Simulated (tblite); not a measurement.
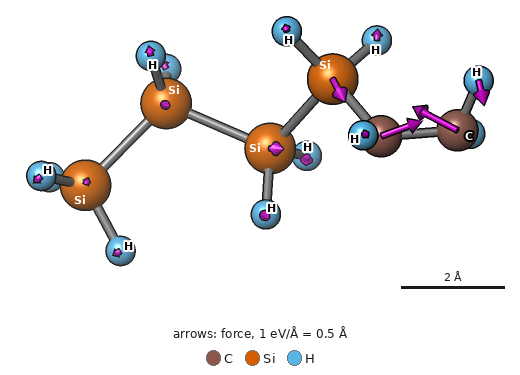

Starting geometry of C₂H₁₂Si₄ (charge −1, multiplicity 2) with the computed forces as purple arrows. Style: ball-and-stick. Shown from a free direction.

All numbers below come from tblite 0.8.0, GFN2-xTB geometry optimisation, gas phase. 

Is this structure relaxed? If not, where do the atoms go?

Answer. It isn't relaxed: the largest force vector, on a C atom, is 2.27 eV/Å. The final displacements have little in common with the starting forces (cosine between the two patterns 0.18). After 217 geometry steps the energy has fallen by 2.401 eV. The atom that moves furthest after the best rigid fit is an H atom (1.93 Å). By element the largest moves are H 1.93 Å, C 1.10 Å, Si 1.07 Å. Among the contacts that change: C–C 1.509 → 1.346 Å, Si–Si 2.239 → 2.343 Å, Si–Si 2.261 → 2.341 Å, Si–Si 2.252 → 2.318 Å. Among the angles between lasting bonds that change: Si–Si–Si 109.4° → 138.3°, Si–Si–Si 111.1° → 137.1°, Si–Si–H 105.8° → 131.2°. Among other motions, groups turn about Si–Si by about 55°, Si–Si by about 55°.

The GFN2-xTB geometry optimisation behind this (18 atoms in its input) took 2.4 s of wall time on one thread of Arm Neoverse V1, with a peak memory of 0.18 GiB. The host was shared with other jobs, which can slow a run.
